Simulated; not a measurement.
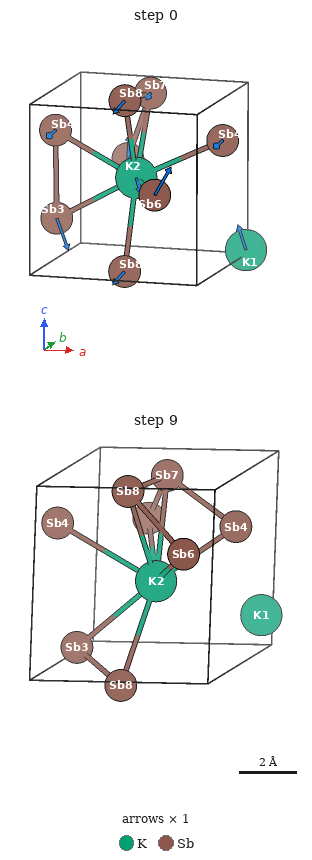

The structure of crystalline KSb$_{3}$ (built on the A15_223 type) (coarse preliminary run) before (top) and after (bottom) a relaxation, at one scale. The blue arrows give the displacements (the part carried along by the change of the cell is left out), at their true length.

Style: ball-and-stick. Shown: the cell of the calculation, slightly off an axis.

Case: A15 type (Pm-3n, No. 223); cell x1, atoms moved at random (sigma 0.1 Å) and cell strained at random (1.5 %), then relaxed without symmetry.

All numbers below come from DFT PBE, scalar-relativistic, plane waves, PAW.

Input
```yaml
crystal:
  lattice:
    - [6.1834385814, 0.0165769636, -0.0138279554]
    - [0.0165769636, 6.2371329892, 0.0209952528]
    - [-0.0138279554, 0.0209952528, 6.1650112431]
  atoms:
    - { symbol: K, position: [0.9928293244, -0.0103336098, 0.0196835245] }
    - { symbol: K, position: [0.4885202439, 0.4874180894, 0.5075128477] }
    - { symbol: Sb, position: [0.0073178309, 0.5079941195, 0.2381761061] }
    - { symbol: Sb, position: [-0.0045225056, 0.5183085499, 0.7505613747] }
    - { symbol: Sb, position: [0.2842603704, -0.0069550211, 0.512339683] }
    - { symbol: Sb, position: [0.7424283938, 0.0171322807, 0.5104434099] }
    - { symbol: Sb, position: [0.4950720439, 0.7429801114, -0.044475814] }
    - { symbol: Sb, position: [0.4940942984, 0.24345548, 0.0057588681] }
basis:
  ecutwfc: 420
kpoints:
  mp_grid: { grid: [4, 4, 4] }
hamiltonian:
  xc: pbe
scf:
  occupations: { method: gaussian, width: 0.1 }
output:
  forces: true
  stress: true
  eigenvalues: true
relax:
  adjacent_minimum: "off"
  f_tol: 0.015
  max_steps: 120
  cell: { stress_tol: 0.15 }
```

Command:
```bash
dft run input.yaml --threads 1 --pin off --max-ram 2560MiB --backend cpu --events-out ev --progress --plain --runs-dir out
```

Summarise the run.

The run was cut off at its time limit before the relaxation converged, so the last structure is only a point on the way. The energy falls by 296 meV per atom in 9 geometry steps. Largest force component: 0.6 eV/Å at the start, 0.22 eV/Å at the end. Pressure: 1.63 GPa at the start and −0.07 GPa at the end. The largest moves relative to the cell, 1.25 Å, are those of Sb3 and Sb6. Sb3 goes along [1 0 −2]. By element the largest moves are Sb 1.25 Å, K 0.98 Å. The volume changes by +24.9 %, with a 6.183 → 6.498 Å (+5.1 %), b 6.237 → 6.612 Å (+6.0 %), c 6.165 → 6.981 Å (+13.2 %), α 89.6° → 86.3°, β 90.3° → 86.8°, γ 89.7° → 83.4°. Among the contacts that change: Sb3–Sb4 3.161 → 4.464 Å, K1–Sb4 3.681 → 4.747 Å, K1–Sb4 (another image) 3.386 → 4.436 Å, K2–Sb6 3.666 → 4.650 Å. Among the angles between lasting bonds that change: K1–Sb6–K2 105.0° → 71.5°, K1–Sb6–K1 126.4° → 158.8°, K1–Sb8–K2 101.1° → 69.3°. The space group stays P1 (No. 1). The run took 12 min on 1 thread of Intel(R) Xeon(R) Platinum 8259CL CPU @ 2.50GHz (Skylake/Cascade Lake), on a shared host, peak memory 0.75 GiB.
